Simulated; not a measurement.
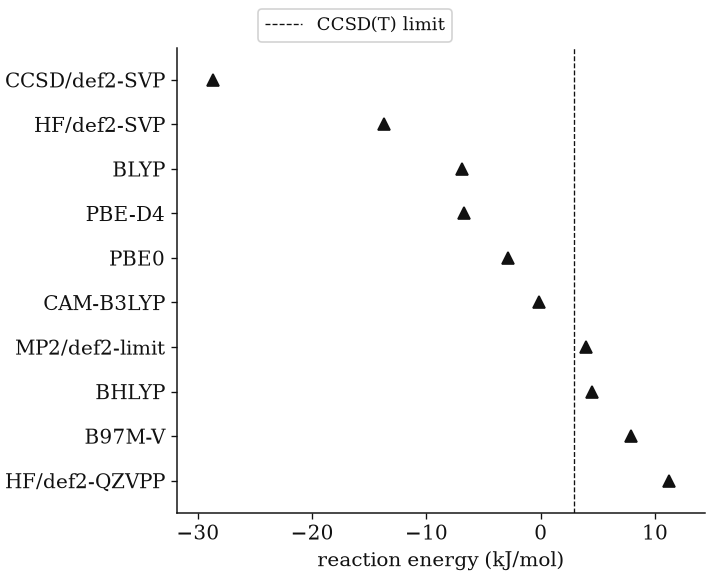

Electronic reaction energy of CH₆B₂ (BBC) + GeSiH₅O₂F (O[SiH](F)[O][GeH3]) → CH₆B₂O (CBBO) + GeSiH₅OF (F[SiH2][O][GeH3]) (SMILES in brackets) at several levels (functionals in def2-TZVPP unless a basis is named), isolated molecules at PBE0-D4 triple-zeta geometries, minima by their frequencies, no zero-point or thermal terms. The line is frozen-core CCSD(T) at the basis limit (MP2 extrapolated from triple and quadruple zeta, plus CCSD(T) less MP2 in a smaller set). No dispersion term is added to BLYP, PBE0, CAM-B3LYP and BHLYP. The distance of CCSD/def2-SVP and HF/def2-SVP to the limit includes basis error.

Q: What do zero-point energy and temperature add?

A: Zero-point change 5.7 kJ/mol; at 298.15 K and 1 bar the CCSD(T) limit plus thermal terms gives an enthalpy of reaction of 7.0 and a free energy of 8.1 kJ/mol (harmonic PBE0-D4 modes, ideal gas).

Q: What range do the values span, the line included?

A: From −28.7 kJ/mol (CCSD/def2-SVP) to 11.2 kJ/mol (HF/def2-QZVPP).

Note: no scalar relativity up to krypton; outer-core shells are correlated without core-valence functions, which makes the correlated values less sure; one conformer of each flexible molecule.
